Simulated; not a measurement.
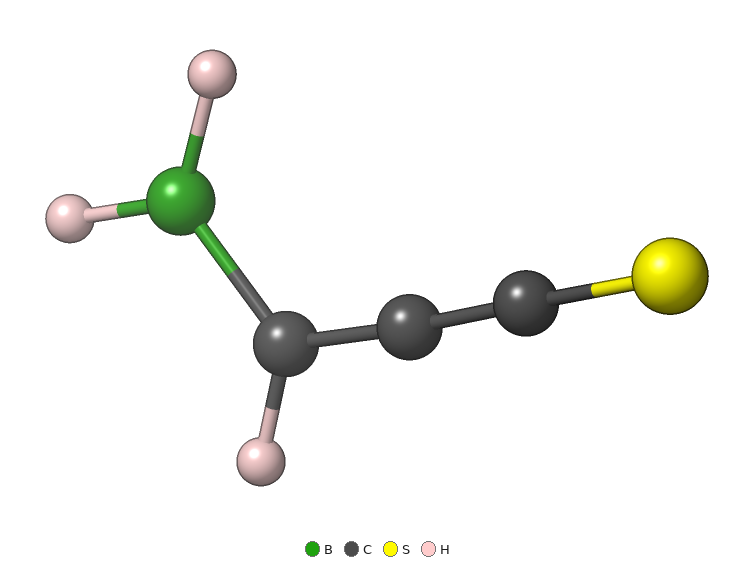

The structure as it stands in the input.

Input file:

```yaml
crystal:
  periodic: [false, false, false]
  atoms:
    - {symbol: B, position_ang: [-0.094862, 0.193073, 1.563753]}
    - {symbol: C, position_ang: [0.470391, -0.542951, 0.321014]}
    - {symbol: C, position_ang: [0.121902, -0.181210, -0.906527]}
    - {symbol: C, position_ang: [-0.250714, 0.213198, -2.053000]}
    - {symbol: S, position_ang: [-0.699295, 0.686084, -3.475497]}
    - {symbol: H, position_ang: [-0.855507, 1.098056, 1.406591]}
    - {symbol: H, position_ang: [0.232001, -0.147680, 2.661348]}
    - {symbol: H, position_ang: [1.168284, -1.375769, 0.426419]}
basis:
  gaussian: {orbitals: def2-SVP}
hamiltonian: {xc: {name: PBE}, dispersion: d3bjatm}
md: {timestep: 0.5 fs, n_steps: 20, ensemble: nve, temperature: 1000, initial_velocities: maxwell_boltzmann, seed: 449}
```

Command:

```sh
dft run in.yaml --threads 2 --pin off --events-out ev --progress --plain --max-ram 4352MiB
```

Result (its end):

```
mean field -14651.92105558 eV, -538.4481673638 hartree, gradient 2.6e-5 eV, S^2 0.000000; 2 other end points of the search recorded, 0 dependent functions left out
the calculation of the forces begins
reference -14651.92108639 eV, -538.4481684961 hartree; 21, 21 occupied and 68, 68 virtual orbitals, 1007 factors
md step    20: t =    10.00 fs  T =   518.2 K  F+E_penalty+E_count = -14652.08913006 eV  E_kin = 0.401912 eV  conserved = -14651.68721770 eV  (54 SCF iters, 3 dispersion substeps)
Total energy: -14652.08916087 eV, -538.4543451192 hartree
Atom 0 at    -0.100031     0.168238     1.607958 Å, force    -0.670383     1.951376    -1.942686 eV/Å
Atom 1 at     0.473731    -0.567627     0.355409 Å, force     0.829875    -0.130935     0.036546 eV/Å
Atom 2 at     0.198556    -0.163816    -0.896799 Å, force    -1.164329    -0.167393    -0.528962 eV/Å
Atom 3 at    -0.338750     0.219473    -2.007933 Å, force     0.614458     0.593351    -1.068789 eV/Å
Atom 4 at    -0.698958     0.689604    -3.515763 Å, force     0.024846    -0.418160     1.221735 eV/Å
Atom 5 at    -0.672640     1.302968     1.135217 Å, force     0.641772    -1.720801     1.445904 eV/Å
Atom 6 at     0.091969    -0.213744     2.724999 Å, force    -0.153966     0.025065     0.424219 eV/Å
Atom 7 at     1.265997    -1.348237     0.377997 Å, force    -0.122274    -0.132502     0.412033 eV/Å
Dipole moment:     0.138971    -0.169854     0.110986 e Å
```

The run converged.

The run behind this (8 atoms in its input) took 22 s of wall time on 2 threads of Arm Neoverse V2. The host was shared with other jobs. The program was a development build.
